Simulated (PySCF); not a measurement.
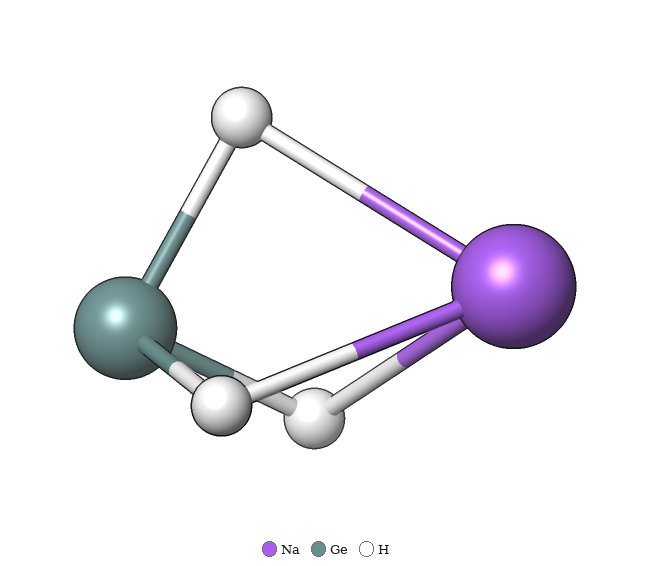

(Drawn from a calculation with PySCF.)

The picture shows a molecular structure as a ball-and-stick model. Every bond is drawn as one stick, whatever its order.

Q: What is the molecular formula?

A: GeH3Na, 5 atoms: 1 germanium, 3 hydrogen and 1 sodium.

Q: Count the bonded pairs by element.

A: 3 Ge–H, 3 Na–H. Sticks follow a distance rule.

Q: How many atoms are distinct by symmetry?

A: 3: 1 Na, 1 Ge, 3 H.

Q: Which point group does it belong to?

A: C3v.

Run time: the PBE0-D4/def2-TZVP run behind this (5 atoms in its input) took 86 s of wall time on 2 threads of Arm Neoverse V1. The host was shared with other jobs.
